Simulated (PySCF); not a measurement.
## Geometry relaxation of C₆H₁₁In

C₆H₁₁In (InEt2(CCH)), SMILES C#[C][In]([CH2]C)[CH2]C, computed with PBE0-D3(BJ)/def2-SVP geometry optimisation, gas phase (PySCF 2.14.0).

It belongs to a series of runs on one base structure; here: one ligand: Et to CCH.

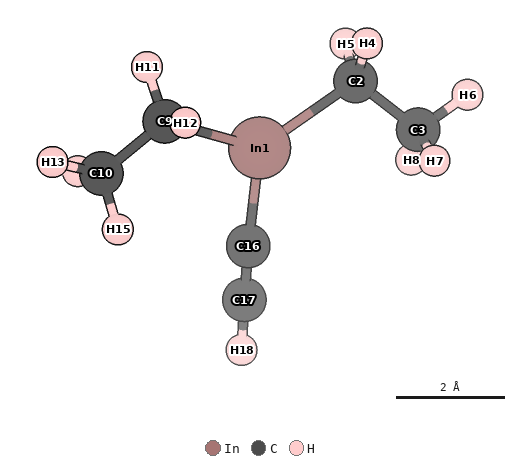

Fig. 1: The structure as given in the input (ball-and-stick view, seen at a tilt; atoms are numbered from 1 in the order of the input). Sticks mark near contacts. Bond lengths as drawn: C–C 1.22 to 1.54 Å, C–H 1.04 to 1.17 Å and C–In 2.11 to 2.38 Å.

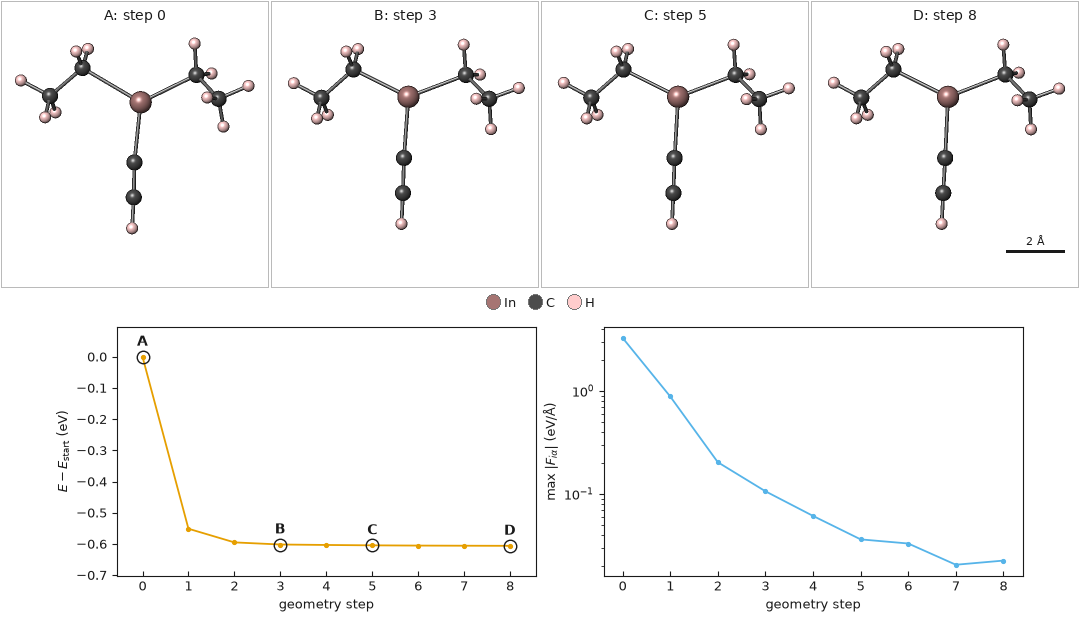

Fig. 2: Frames of the relaxation (ball-and-stick view, seen at a tilt) above the curves, on which the letters mark them (steps are counted from 0).

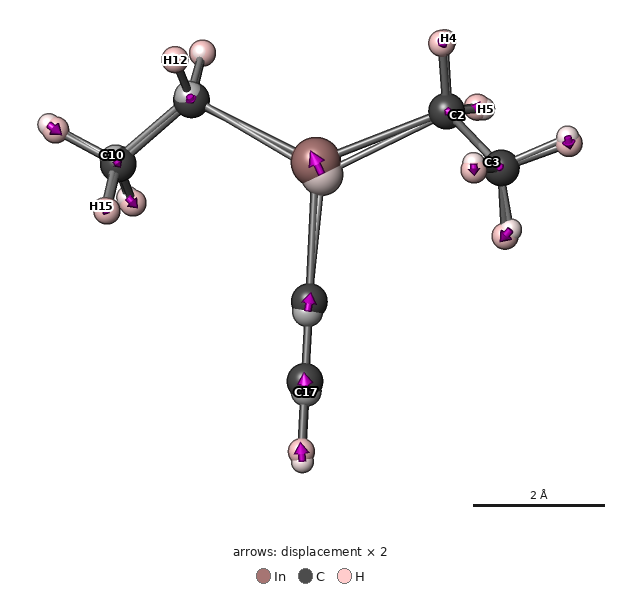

Fig. 3: Start (faint) and end (solid) with the displacements as pink arrows, magnified 2 times (ball-and-stick view, seen at a tilt). The two geometries are laid on each other by the best rigid fit. After 8 geometry steps the energy has fallen by 0.606 eV. Largest force component: 3.3 eV/Å at the start, 0.023 eV/Å at the end. In1 moves most after the best rigid fit: 0.21 Å. Largest moves by element: In 0.21 Å, H 0.16 Å, C 0.15 Å. Among the contacts that change: In1–C9 2.381 → 2.171 Å, C10–H13 1.172 → 1.104 Å, C3–H8 1.039 → 1.102 Å, C9–H12 1.052 → 1.104 Å. Among the angles that change: C2–In1–C9 124.1° → 132.9°, C2–In1–C16 121.0° → 113.1°, H7–C3–H8 114.1° → 106.8°. (Atoms are counted from 1 in the order of the input.)

The input and output of the run follow.

**Input file**
```
{"job": {"xc": "PBE0", "basis": "def2-SVP", "d3": "d3bj", "grid": 1, "maxiter": 30, "shake": 0.03, "kind": "geom"}, "charge": 0, "multiplicity": 1}
In     0.162880    -0.006090    -0.096980
C      2.234520    -0.146330     0.596070
C      2.361350    -1.375530     1.447530
H      2.609430     0.784380     1.140890
H      2.893630    -0.210690    -0.306010
H      3.456950    -1.493270     1.747150
H      1.860810    -1.290100     2.388800
H      2.137270    -2.246070     0.926020
C     -1.006520     2.044840    -0.402040
C     -2.366050     1.791410    -1.076050
H     -0.394730     2.654210    -1.060790
H     -1.092670     2.526790     0.529110
H     -2.975590     2.773620    -1.270790
H     -2.297160     1.334210    -2.062290
H     -2.988410     1.113290    -0.485880
C     -0.988250    -1.739490    -0.438440
C     -1.557800    -2.787650    -0.674250
H     -2.105960    -3.710610    -0.824330
```

The first line tells a small driver script what to run in PySCF; the rest is the geometry in Å.

Launched with:
```bash
OMP_NUM_THREADS=1 python <driver script> task.json out
```

**What the program printed**
```
step   0  E = -424.82260170  max force = 0.063601
step   1  E = -424.84285899  max force = 0.017188
step   2  E = -424.84446773  max force = 0.003956
step   3  E = -424.84471688  max force = 0.002066
step   4  E = -424.84477169  max force = 0.001191
step   5  E = -424.84481567  max force = 0.000706
step   6  E = -424.84484352  max force = 0.000643
step   7  E = -424.84485980  max force = 0.000400
step   8  E = -424.84487312  max force = 0.000439
optimisation converged
```

**Trajectory as extended XYZ (Å, eV, eV/Å), 9 frames, from step=0 to step=8**
```
18
Properties=species:S:1:pos:R:3:forces:R:3 step=0 energy=-11560.01181
In    0.1629   -0.0061   -0.0970   -0.5132   2.0368  -0.0333
C     2.2345   -0.1463    0.5961    0.3701   1.1499  -0.3054
C     2.3613   -1.3755    1.4475    3.2705   1.5727   0.8984
H     2.6094    0.7844    1.1409   -0.7297  -0.8673  -0.5655
H     2.8936   -0.2107   -0.3060   -0.3754  -0.0575   0.3202
H     3.4569   -1.4933    1.7471   -0.9012  -0.0226  -0.2057
H     1.8608   -1.2901    2.3888   -0.8971  -0.1498   0.8111
H     2.1373   -2.2461    0.9260   -0.9109  -2.0767  -0.9736
C    -1.0065    2.0448   -0.4020   -0.1056  -2.4943  -1.9753
C    -2.3660    1.7914   -1.0760   -0.5663   1.6853   0.1689
H    -0.3947    2.6542   -1.0608    0.5045   0.3032  -0.1495
H    -1.0927    2.5268    0.5291   -0.1350   0.7772   1.6809
H    -2.9756    2.7736   -1.2708    0.9185  -1.4222   0.5268
H    -2.2972    1.3342   -2.0623    0.3072  -0.2321  -0.3610
H    -2.9884    1.1133   -0.4859   -0.2843  -0.0209   0.1920
C    -0.9882   -1.7395   -0.4384    0.4369   0.3137   0.0077
C    -1.5578   -2.7877   -0.6743   -0.5674  -0.7473   0.0101
H    -2.1060   -3.7106   -0.8243    0.1785   0.2520  -0.0469
18
Properties=species:S:1:pos:R:3:forces:R:3 step=1 energy=-11560.56303
In    0.1570    0.1375   -0.0971    0.0238   0.5546   0.1485
C     2.2106   -0.1076    0.5805   -0.0448  -0.2648  -0.0647
C     2.3612   -1.3591    1.4440    0.8839   0.2486   0.1070
H     2.5624    0.7977    1.1006   -0.1604   0.0093   0.0530
H     2.8413   -0.1787   -0.3234   -0.0527  -0.0623  -0.0175
H     3.4219   -1.5138    1.7391   -0.1463   0.0527  -0.0924
H     1.8213   -1.2785    2.3978   -0.2694  -0.1273  -0.0547
H     2.0708   -2.2735    0.9123   -0.2820  -0.0729   0.0468
C    -0.9800    1.9861   -0.4171    0.1418  -0.6047  -0.2725
C    -2.3278    1.6941   -1.0549   -0.2736   0.3064  -0.1366
H    -0.3551    2.6094   -1.0755   -0.0069   0.1753   0.1121
H    -1.0769    2.4906    0.5534    0.0318   0.1380   0.0624
H    -2.9169    2.6185   -1.2248    0.0496  -0.1026   0.0959
H    -2.2287    1.2213   -2.0450    0.0573  -0.0725   0.0329
H    -2.9482    1.0180   -0.4459    0.0139   0.0058   0.0096
C    -0.9878   -1.6114   -0.4412    0.1133  -0.2209  -0.0881
C    -1.5685   -2.6608   -0.6777   -0.0903   0.0594   0.1165
H    -2.1130   -3.5728   -0.8473    0.0110  -0.0222  -0.0581
18
Properties=species:S:1:pos:R:3:forces:R:3 step=2 energy=-11560.60681
In    0.1740    0.1864   -0.0816   -0.0213   0.0713   0.0654
C     2.2157   -0.1229    0.5849    0.0034  -0.2034   0.0068
C     2.3749   -1.3706    1.4504    0.0541   0.0358  -0.0098
H     2.5630    0.7806    1.1058   -0.0050   0.0692   0.0449
H     2.8337   -0.2045   -0.3256   -0.0110   0.0124  -0.0313
H     3.4270   -1.5421    1.7364    0.0281   0.0226  -0.0217
H     1.8074   -1.2934    2.3926   -0.0344  -0.0538  -0.0537
H     2.0334   -2.2788    0.9260   -0.0453   0.0510   0.0689
C    -0.9861    1.9843   -0.4383    0.0044  -0.1090  -0.0752
C    -2.3444    1.6921   -1.0619    0.0013  -0.0338  -0.0471
H    -0.3717    2.6288   -1.0890   -0.0439   0.0876   0.0565
H    -1.0843    2.5073    0.5287    0.0244   0.0289  -0.0470
H    -2.9348    2.6079   -1.2193   -0.0393   0.1076   0.0044
H    -2.2474    1.2051   -2.0461    0.0000  -0.0122   0.0410
H    -2.9533    1.0180   -0.4390    0.0249  -0.0077   0.0011
C    -0.9534   -1.5901   -0.4300    0.1184  -0.0996  -0.0410
C    -1.5355   -2.6393   -0.6652   -0.0742   0.0433   0.0672
H    -2.0743   -3.5520   -0.8510    0.0153  -0.0102  -0.0293
18
Properties=species:S:1:pos:R:3:forces:R:3 step=3 energy=-11560.61359
In    0.1801    0.1982   -0.0736   -0.1030   0.0512  -0.0058
C     2.2175   -0.1358    0.5915    0.0133  -0.0440   0.0453
C     2.3792   -1.3827    1.4550   -0.1063  -0.0200  -0.0364
H     2.5649    0.7693    1.1141    0.0185   0.0031   0.0021
H     2.8281   -0.2157   -0.3244    0.0000   0.0176  -0.0102
H     3.4324   -1.5571    1.7320    0.0205  -0.0032   0.0013
H     1.8062   -1.3120    2.3945    0.0313   0.0060  -0.0120
H     2.0188   -2.2871    0.9365    0.0315   0.0404   0.0214
C    -0.9937    1.9910   -0.4541    0.0520  -0.0267   0.0001
C    -2.3566    1.7045   -1.0700   -0.0007  -0.0169   0.0030
H    -0.3884    2.6491   -1.1002   -0.0112   0.0152   0.0163
H    -1.0910    2.5234    0.5087    0.0135  -0.0195  -0.0256
H    -2.9428    2.6277   -1.2199    0.0075   0.0031  -0.0066
H    -2.2674    1.2119   -2.0513   -0.0107   0.0072   0.0076
H    -2.9604    1.0331   -0.4395    0.0011   0.0020  -0.0039
C    -0.9275   -1.5960   -0.4217    0.0817  -0.0461  -0.0208
C    -1.5113   -2.6452   -0.6528   -0.0509   0.0395   0.0351
H    -2.0444   -3.5596   -0.8470    0.0116  -0.0089  -0.0111
18
Properties=species:S:1:pos:R:3:forces:R:3 step=4 energy=-11560.61508
In    0.1759    0.2019   -0.0716   -0.0245  -0.0305   0.0020
C     2.2132   -0.1354    0.5964   -0.0057   0.0242   0.0233
C     2.3748   -1.3847    1.4534   -0.0433  -0.0181  -0.0176
H     2.5621    0.7681    1.1223    0.0094  -0.0173  -0.0080
H     2.8218   -0.2099   -0.3217    0.0014   0.0096   0.0009
H     3.4297   -1.5600    1.7255   -0.0001  -0.0107   0.0056
H     1.8051   -1.3188    2.3943    0.0205   0.0170   0.0115
H     2.0126   -2.2860    0.9336    0.0190   0.0015  -0.0075
C    -0.9902    1.9882   -0.4588    0.0035   0.0367  -0.0188
C    -2.3551    1.7066   -1.0730   -0.0068   0.0154   0.0159
H    -0.3860    2.6499   -1.1018   -0.0011   0.0008  -0.0025
H    -1.0856    2.5209    0.5031   -0.0026  -0.0077   0.0061
H    -2.9366    2.6337   -1.2211    0.0078  -0.0185  -0.0070
H    -2.2710    1.2135   -2.0540   -0.0011   0.0033  -0.0075
H    -2.9603    1.0378   -0.4412   -0.0038   0.0035   0.0003
C    -0.9202   -1.5994   -0.4191    0.0613  -0.0246  -0.0113
C    -1.5077   -2.6473   -0.6463   -0.0441   0.0179   0.0166
H    -2.0387   -3.5626   -0.8424    0.0102  -0.0023  -0.0021
18
Properties=species:S:1:pos:R:3:forces:R:3 step=5 energy=-11560.61628
In    0.1724    0.2009   -0.0694   -0.0043  -0.0139  -0.0014
C     2.2092   -0.1350    0.6040   -0.0151   0.0363  -0.0055
C     2.3714   -1.3904    1.4506    0.0140  -0.0087   0.0022
H     2.5590    0.7646    1.1354    0.0015  -0.0088   0.0021
H     2.8176   -0.2011   -0.3150    0.0034   0.0011   0.0024
H     3.4272   -1.5681    1.7191   -0.0055  -0.0064   0.0026
H     1.8064   -1.3302    2.3942    0.0018   0.0103   0.0142
H     2.0104   -2.2877    0.9250   -0.0046  -0.0172  -0.0150
C    -0.9890    1.9902   -0.4640   -0.0089   0.0230  -0.0128
C    -2.3552    1.7146   -1.0788    0.0117  -0.0015   0.0121
H    -0.3833    2.6534   -1.1041    0.0067  -0.0135  -0.0101
H    -1.0839    2.5220    0.4981   -0.0060  -0.0036   0.0198
H    -2.9313    2.6439   -1.2280   -0.0062   0.0038  -0.0053
H    -2.2738    1.2214   -2.0598    0.0042  -0.0018  -0.0088
H    -2.9643    1.0493   -0.4472   -0.0020   0.0028   0.0029
C    -0.9110   -1.6077   -0.4152    0.0313  -0.0098  -0.0068
C    -1.5042   -2.6536   -0.6362   -0.0265   0.0088   0.0039
H    -2.0339   -3.5699   -0.8309    0.0045  -0.0009   0.0037
18
Properties=species:S:1:pos:R:3:forces:R:3 step=6 energy=-11560.61704
In    0.1695    0.1996   -0.0675    0.0101  -0.0036   0.0032
C     2.2050   -0.1324    0.6122   -0.0045   0.0181  -0.0176
C     2.3685   -1.3963    1.4461    0.0331   0.0001   0.0098
H     2.5534    0.7624    1.1521   -0.0068  -0.0035   0.0069
H     2.8152   -0.1884   -0.3064    0.0040   0.0000   0.0036
H     3.4246   -1.5769    1.7124   -0.0049   0.0006  -0.0029
H     1.8062   -1.3439    2.3919   -0.0080  -0.0013   0.0044
H     2.0088   -2.2889    0.9115   -0.0153  -0.0127  -0.0050
C    -0.9868    1.9916   -0.4670   -0.0142   0.0140   0.0015
C    -2.3522    1.7209   -1.0854    0.0037   0.0035  -0.0049
H    -0.3772    2.6530   -1.1051    0.0076  -0.0119  -0.0067
H    -1.0830    2.5216    0.4962   -0.0027  -0.0005   0.0091
H    -2.9246    2.6522   -1.2382    0.0011  -0.0034   0.0005
H    -2.2695    1.2266   -2.0660    0.0022  -0.0022  -0.0013
H    -2.9661    1.0589   -0.4549   -0.0012   0.0021   0.0012
C    -0.9049   -1.6137   -0.4121    0.0062  -0.0023  -0.0056
C    -1.5059   -2.6565   -0.6260   -0.0097   0.0032  -0.0012
H    -2.0372   -3.5729   -0.8161   -0.0007  -0.0002   0.0050
18
Properties=species:S:1:pos:R:3:forces:R:3 step=7 energy=-11560.61748
In    0.1684    0.1991   -0.0651    0.0119   0.0023   0.0071
C     2.2025   -0.1304    0.6200    0.0038  -0.0038  -0.0180
C     2.3677   -1.4024    1.4420    0.0206   0.0032   0.0057
H     2.5472    0.7599    1.1694   -0.0095   0.0013   0.0077
H     2.8160   -0.1762   -0.2972    0.0036   0.0026   0.0040
H     3.4238   -1.5847    1.7068   -0.0019   0.0023  -0.0042
H     1.8054   -1.3588    2.3885   -0.0070  -0.0053  -0.0027
H     2.0086   -2.2905    0.8987   -0.0111  -0.0025   0.0042
C    -0.9849    1.9928   -0.4686   -0.0098   0.0008   0.0094
C    -2.3483    1.7247   -1.0922    0.0037  -0.0026  -0.0091
H    -0.3706    2.6514   -1.1050    0.0044  -0.0047  -0.0020
H    -1.0834    2.5221    0.4951   -0.0003   0.0009  -0.0037
H    -2.9178    2.6570   -1.2495   -0.0001   0.0033   0.0011
H    -2.2626    1.2286   -2.0718    0.0009  -0.0018   0.0029
H    -2.9668    1.0658   -0.4631    0.0004   0.0006   0.0001
C    -0.9026   -1.6159   -0.4099   -0.0073   0.0030  -0.0047
C    -1.5118   -2.6552   -0.6180    0.0011   0.0000  -0.0009
H    -2.0472   -3.5703   -0.8024   -0.0033   0.0004   0.0032
18
Properties=species:S:1:pos:R:3:forces:R:3 step=8 energy=-11560.61784
In    0.1684    0.1992   -0.0611    0.0090   0.0036   0.0098
C     2.2002   -0.1289    0.6305    0.0100  -0.0226  -0.0120
C     2.3677   -1.4112    1.4368   -0.0017   0.0043  -0.0018
H     2.5378    0.7554    1.1938   -0.0087   0.0043   0.0061
H     2.8193   -0.1600   -0.2835    0.0027   0.0061   0.0031
H     3.4237   -1.5946    1.7005    0.0016   0.0012  -0.0026
H     1.8035   -1.3805    2.3828   -0.0019  -0.0047  -0.0060
H     2.0100   -2.2932    0.8821   -0.0015   0.0065   0.0092
C    -0.9818    1.9942   -0.4700    0.0004  -0.0111   0.0090
C    -2.3416    1.7277   -1.1016   -0.0009  -0.0025  -0.0082
H    -0.3614    2.6488   -1.1046   -0.0005   0.0049   0.0029
H    -1.0843    2.5242    0.4930    0.0014   0.0032  -0.0119
H    -2.9079    2.6608   -1.2658    0.0018   0.0027   0.0008
H    -2.2506    1.2279   -2.0789   -0.0009  -0.0006   0.0040
H    -2.9661    1.0727   -0.4742    0.0013  -0.0004  -0.0011
C    -0.9030   -1.6152   -0.4074   -0.0169   0.0079  -0.0026
C    -1.5235   -2.6491   -0.6088    0.0088  -0.0046   0.0014
H    -2.0667   -3.5611   -0.7859   -0.0041   0.0017  -0.0002
```

**Summary**

```csv
quantity,value
outcome,converged
total energy,−424.844873 hartree
dipole moment,1.29 D
point group,C1
hardware,"1 CPU thread, shared host"
wall time,2.2 min
peak memory,0.64 GiB
```

Hardware: one thread of Arm Neoverse V1. The machine was shared with other jobs.
